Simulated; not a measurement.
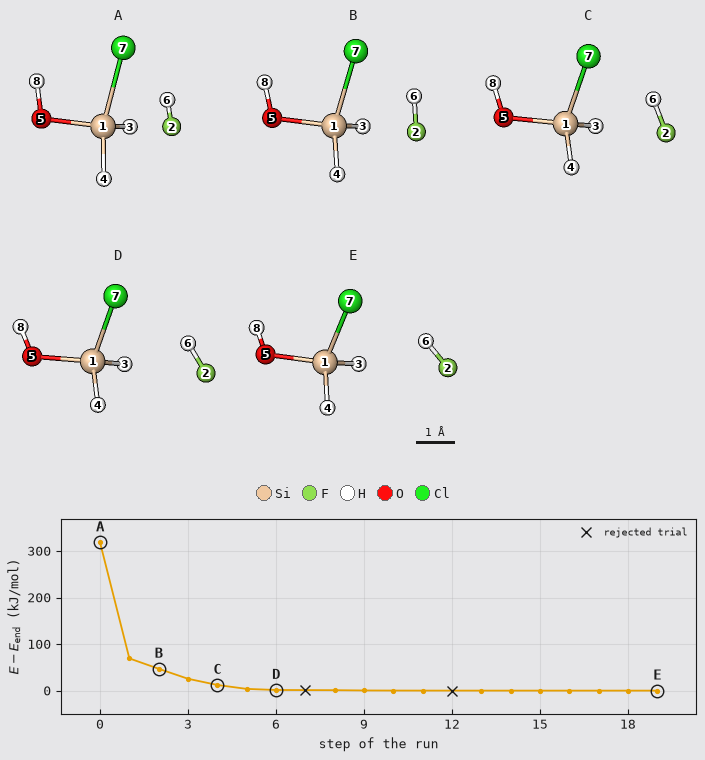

Frames of a relaxation of SiH4OClF (started from a transition state, displaced along its imaginary mode), marked on the history of the run. A ball-and-stick model, seen at a tilt.

These are results of RKS PBE0-D4/def2-TZVP, not measurements.

The input:
```yaml
crystal:
  periodic: [false, false, false]
  atoms:
    - {symbol: Si, position_ang: [-0.440057, -0.189099, -0.088934]}
    - {symbol: F, position_ang: [1.412295, -1.163120, 0.685601]}
    - {symbol: H, position_ang: [-0.488691, -0.883707, -1.410849]}
    - {symbol: H, position_ang: [-0.956279, -1.127711, 0.942071]}
    - {symbol: O, position_ang: [-1.489513, 1.032261, 0.206867]}
    - {symbol: H, position_ang: [1.746521, -0.557166, 0.488039]}
    - {symbol: Cl, position_ang: [1.293275, 1.065641, -0.581201]}
    - {symbol: H, position_ang: [-1.077452, 1.822802, -0.241593]}
basis:
  gaussian: {orbitals: def2-TZVP}
hamiltonian: {xc: pbe0, dispersion: d4}
relax: {f_tol: 0.005, max_steps: 200}
```

Command:
```bash
dft run in.yaml --threads 4 --pin off --events-out ev --progress --plain --max-ram 9574MiB
```

### What happens along the run?

Over 17 accepted moves (19 points after the start) the energy falls by 318.3 kJ/mol. Largest force component: 24 eV/Å at the start, 0.0049 eV/Å at the end. The line search rejected the trial steps at points 7, 12 of the run, counted from 0. F2 moves most after the best rigid fit: 1.10 Å. Largest moves by element: F 1.10 Å, H 0.96 Å, Cl 0.83 Å, O 0.46 Å, Si 0.37 Å. Some distances before and after: Si1–F2 2.232 → 3.410 Å, H6–Cl7 1.996 → 2.257 Å, F2–H6 0.720 → 0.929 Å, Si1–Cl7 2.196 → 2.082 Å. Bond angles that change, for instance: H4–Si1–Cl7 142.2° → 107.5°, Si1–O5–H8 104.2° → 119.2°, O5–Si1–Cl7 96.9° → 110.0°. Among other motions, groups turn about Si1–O5 by about 35°. From step 0 to 2: H6 moves most (0.34 Å), energy −271.4 kJ/mol. From step 2 to 4: F2 moves most (0.39 Å), energy −34.8 kJ/mol. From step 4 to 6: H8 moves most (0.30 Å), energy −10.8 kJ/mol. From step 6 to 19: F2 moves most (0.22 Å), energy −1.36 kJ/mol.

Cost: the PBE0-D4/def2-TZVP run behind this (8 atoms in its input) took 42 s of wall time on 4 threads of Arm Neoverse V1. The host was shared with other jobs. The program was a development build.
